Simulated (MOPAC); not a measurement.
# C3H8ClGa (SMILES C[CH2][Ga]([CH3])[Cl]) at PM6-D3H4

What is the vertical ionisation energy of C3H8ClGa at PM6-D3H4? 

The calculation is run with MOPAC 23.2.5.

1 further run of the same task is left out (set aside as unsound or not needed).

**1. Starting point**

C3H8ClGa has 13 atoms, charge 0, and is taken as a singlet. SMILES: `C[CH2][Ga]([CH3])[Cl]`. The shape was relaxed beforehand at PM6-D3H4. This is one conformer, not always the lowest.

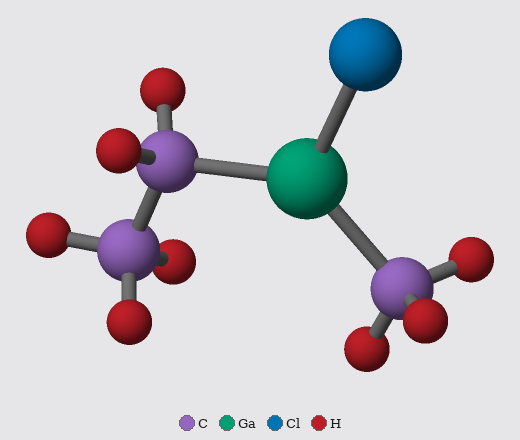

The structure, seen from a chosen angle (carbon purple, gallium teal, chlorine blue, hydrogen red).

**2. The harmonic vibrations at PM6-D3H4**

File input.mop:

```
FORCE THERMO(200,600,200) PM6-D3H4 AUX(PRECISION=6) T=10M THREADS=1
C3H8ClGa
C[CH2][Ga]([CH3])[Cl]
C     -1.293945 1     1.021718 1     0.807813 1
C      0.006709 1     1.384184 1     0.102746 1
Ga     0.971774 1    -0.181277 1    -0.559019 1
C      0.549513 1    -2.077577 1    -0.463585 1
Cl     2.819194 1     0.274629 1    -1.565128 1
H     -1.785832 1     1.963982 1     1.156282 1
H     -1.118350 1     0.380959 1     1.703373 1
H     -2.006434 1     0.500518 1     0.126535 1
H      0.681425 1     1.939336 1     0.809669 1
H     -0.208249 1     2.058741 1    -0.770147 1
H      0.494678 1    -2.506230 1    -1.495820 1
H     -0.427690 1    -2.231066 1     0.053507 1
H      1.354563 1    -2.616093 1     0.097108 1
```

Started as:

```console
mopac input.mop
```

input.out:

```text
MOPAC v23.2.5
PM6-D3H4 CALCULATION RESULTS
[...]
           Empirical Formula: C3 H8 Ga Cl  =    13 atoms
      MOLECULAR POINT GROUP   :   Cs
[...]
 DIPOLE           X         Y         Z       TOTAL
 POINT-CHG.    -3.505    -0.395    -0.003     3.527
 HYBRID         0.438     0.135    -0.001     0.458
 SUM           -3.067    -0.261    -0.003     3.078
          GRADIENT NORM =   0.00332
[...]
         ENERGY IS NOT MEANINGFULL. ZERO POINT ENERGY PRINTED
[...]
 FREQUENCY          -172.01         C  4 -- H 13         +33.0% (-99.9%)      0.0%
[...]
 FREQUENCY            28.51         C  1 -- C  2         +23.3% (999.0%)      0.0%
[...]
 FREQUENCY          2667.17         C  1 -- H  7         +46.7% ( 71.1%)     98.1%
[...]
 FREQUENCY          2738.15         C  2 -- H  9         +49.2% ( 68.1%)     98.0%
[...]
 FREQUENCY          2823.46         C  4 -- H 12         +33.3% ( 54.2%)     97.9%
[...]
 FREQUENCY          2847.91         C  1 -- H  8         +33.5% ( 54.5%)     97.8%
[...]
   TEMP. (K)   PARTITION FUNCTION   H.O.F.    ENTHALPY  HEAT CAPACITY ENTROPY
                                   KCAL/MOL   CAL/MOLE    CAL/K/MOL  CAL/K/MOL
 298.00  VIB.     0.5940D+03                  3520.7206    20.7551    24.5065
         ROT.     0.2987D+06                   888.2803     2.9808    28.0339
         INT.     0.1774D+09                  4409.0009    23.7359    52.5404
         TRA.     0.1763D+28                  1480.4672     4.9680    40.9101
         TOT.                      -38.546    5889.4681    28.7039    93.4505
 200.00  VIB.     0.7622D+02                  1763.7333    15.2078    17.4304
         ROT.     0.1642D+06                   596.1613     2.9808    26.8453
[...]
           FORCE CONSTANT IN CARTESIAN COORDINATES (Millidynes/A)
    ATOM   CHEMICAL       X               Y               Z
   NUMBER   SYMBOL  FORCE CONSTANT  FORCE CONSTANT  FORCE CONSTANT
      1       C        7.066113        6.097351        6.255449
      2       C        6.836502        5.202909        5.678009
      3      Ga        4.211134        5.833583        1.119650
      4       C        5.684938        5.192969        5.493724
      5      Cl        2.824500        0.124946        0.037089
      6       H        1.116165        3.777426        0.623686
      7       H        1.246673        1.352613        2.960028
      8       H        1.247370        1.353970        2.957974
      9       H        1.124446        1.385078        2.826317
     10       H        1.123839        1.383676        2.828325
[...]
 * JOB ENDED NORMALLY *
[...]
```

Wall time 0.44 s (1 thread of AMD EPYC 7R43 (Zen 3), shared host).

**3. The doublet cation: a single-point energy at PM6-D3H4**

File run.mop:

```
PM6-D3H4 1SCF DOUBLET CHARGE=1 DISP AUX(PRECISION=6) T=10M THREADS=1
PM6-D3H4 energy

C -1.293945 1 1.021718 1 0.807813 1
C 0.006709 1 1.384184 1 0.102746 1
Ga 0.971774 1 -0.181277 1 -0.559019 1
C 0.549513 1 -2.077577 1 -0.463585 1
Cl 2.819194 1 0.274629 1 -1.565128 1
H -1.785832 1 1.963982 1 1.156282 1
H -1.118350 1 0.380959 1 1.703373 1
H -2.006434 1 0.500518 1 0.126535 1
H 0.681425 1 1.939336 1 0.809669 1
H -0.208249 1 2.058741 1 -0.770147 1
H 0.494678 1 -2.506230 1 -1.495820 1
H -0.427690 1 -2.231066 1 0.053507 1
H 1.354563 1 -2.616093 1 0.097108 1
```

Started as:

```console
mopac run.mop
```

run.out:

```text
MOPAC v23.2.5
PM6-D3H4 CALCULATION RESULTS
[...]
           Empirical Formula: C3 H8 Ga Cl  =    13 atoms
      MOLECULAR POINT GROUP   :   Cs
[...]
     SCF FIELD WAS ACHIEVED
[...]
                              SUM =        193.18199 KCAL/MOL = FINAL HEAT OF FORMATION
          TOTAL ENERGY            =       -782.14091 EV
          ELECTRONIC ENERGY       =      -2702.17409 EV
          CORE-CORE REPULSION     =       1920.03318 EV
          COSMO AREA              =        148.23 SQUARE ANGSTROMS
          COSMO VOLUME            =        140.15 CUBIC ANGSTROMS
          IONIZATION POTENTIAL    =         15.498376 EV
          ALPHA SOMO LUMO (EV)    =        -15.927 -5.415
          BETA  SOMO LUMO (EV)    =        -15.498 -9.803
          NO. OF ALPHA ELECTRONS  =         15
          NO. OF BETA  ELECTRONS  =         14
          MOLECULAR WEIGHT        =        149.2842         POINT GROUP:  Cs
[...]
                             CARTESIAN COORDINATES
   1    C       -1.293945000     1.021718000     0.807813000
   2    C        0.006709000     1.384184000     0.102746000
   3   Ga        0.971774000    -0.181277000    -0.559019000
   4    C        0.549513000    -2.077577000    -0.463585000
   5   Cl        2.819194000     0.274629000    -1.565128000
   6    H       -1.785832000     1.963982000     1.156282000
   7    H       -1.118350000     0.380959000     1.703373000
   8    H       -2.006434000     0.500518000     0.126535000
   9    H        0.681425000     1.939336000     0.809669000
  10    H       -0.208249000     2.058741000    -0.770147000
  11    H        0.494678000    -2.506230000    -1.495820000
  12    H       -0.427690000    -2.231066000     0.053507000
  13    H        1.354563000    -2.616093000     0.097108000
[...]
              NET ATOMIC CHARGES AND DIPOLE CONTRIBUTIONS
  ATOM NO.   TYPE          CHARGE      No. of ELECS.   s-Pop       p-Pop       d-Pop
    1          C          -0.464339        4.4643     1.09738     3.36696
    2          C          -0.159167        4.1592     1.12552     3.03365
    3         Ga           0.241898        2.7581     1.33005     1.42805
    4          C          -0.411864        4.4119     1.11134     3.30052
    5         Cl           0.148888        6.8511     1.99426     4.85410     0.00275
    6          H           0.223032        0.7770     0.77697
    7          H           0.190441        0.8096     0.80956
    8          H           0.190409        0.8096     0.80959
    9          H           0.201657        0.7983     0.79834
   10          H           0.201663        0.7983     0.79834
   11          H           0.215513        0.7845     0.78449
   12          H           0.206318        0.7937     0.79368
[...]
 DIPOLE           X         Y         Z       TOTAL
 POINT-CHG.    -2.897     0.011     1.636     3.327
 HYBRID         0.605     0.236    -0.323     0.725
 SUM           -2.292     0.247     1.314     2.653
[...]
                    (S**2)  =    0.771200
[...]
 * JOB ENDED NORMALLY *
[...]
```

It took 0.12 s on 1 thread of AMD EPYC 7R43 (Zen 3), shared host.

**4. Outcome**

Level: PM6-D3H4.

| quantity | value |
| --- | --- |
| run 2, PM6-D3H4: heat of formation | -38.5 kcal/mol |
| run 2, PM6-D3H4: lowest harmonic wavenumber | 172i cm⁻¹ (imaginary) |
| run 2, PM6-D3H4: highest harmonic wavenumber | 2848 cm⁻¹ |
| doublet cation: total energy | -28.74315 Eh |
| doublet cation: HOMO energy (over α and β) | -15.50 eV |
| doublet cation: LUMO energy (over α and β) | -9.80 eV |
| doublet cation: dispersion energy | -5.04 kJ/mol |
| doublet cation: heat of formation | 193.2 kcal/mol |
| doublet cation: ⟨S²⟩ | 0.771 |
| vertical ionisation energy (to the doublet cation) | 10.049 eV |

**Reading.** Removing an electron at fixed nuclei costs 10.05 eV (970 kJ/mol). 1 mode is imaginary (lowest 172i cm⁻¹): a first-order saddle point.
